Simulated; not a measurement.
This input was run:

```
crystal:
  lattice:
    - [2.6602248548, 0.0, 0.0]
    - [-1.3301124274, 2.3038223041, 0.0]
    - [0.0, 0.0, 4.4112101067]
  atoms:
    - { symbol: Rh, position: [0.3333333333, 0.6666666667, 0.75] }
    - { symbol: Rh, position: [0.6666666667, 0.3333333333, 0.25] }
basis:
  ecutwfc: 600
  ecutrho_ratio: 5
kpoints:
  mp_grid: { grid: [10, 10, 6] }
  band_path:
    path:
      - [[0.0, 0.0, 0.0], [0.5, 0.0, 0.0], [0.33333333, 0.33333333, 0.0], [0.0, 0.0, 0.0], [0.0, 0.0, 0.5], [0.5, 0.0, 0.5], [0.33333333, 0.33333333, 0.5], [0.0, 0.0, 0.5]]
      - [[0.5, 0.0, 0.5], [0.5, 0.0, 0.0]]
      - [[0.33333333, 0.33333333, 0.5], [0.33333333, 0.33333333, 0.0]]
    npoints: 4
hamiltonian:
  xc: hse06
scf:
  occupations: { method: gaussian, width: 0.05 }
  n_extra_bands: 8
output:
  forces: true
  stress: true
  eigenvalues: true
  populations: true
  dos: { projected: true, de: 0.02 }
  bader: false
```

Predict the main features of the density of states.

It is a metal. The density of states at the Fermi level is about 2.7 per eV and cell (mean within 0.25 eV), or 1.3 per atom. By projected weight, the states within 0.3 eV of the Fermi level are Rh 4d almost alone. Over the range shown, the centre of the Rh 4d weight lies 2.9 eV below the Fermi level, and about 80 % of the shell is filled.

The run has no spin polarisation, and a density of states this high at the Fermi level may favour a magnetic state.

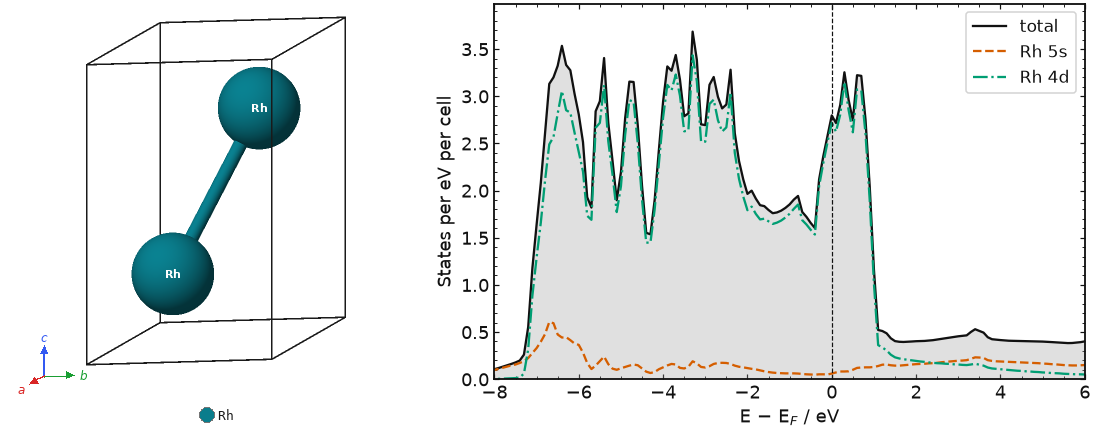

Density of states, beside the structure. Energies are counted from the Fermi level. The partial curves are projected on Löwdin-orthogonalised atomic shells.

The picture comes from a calculation with the program.

Run time: the HSE06 single point behind this (2 atoms in its input) took 6.5 min on 4 threads (processor not recorded). The program was a development build.
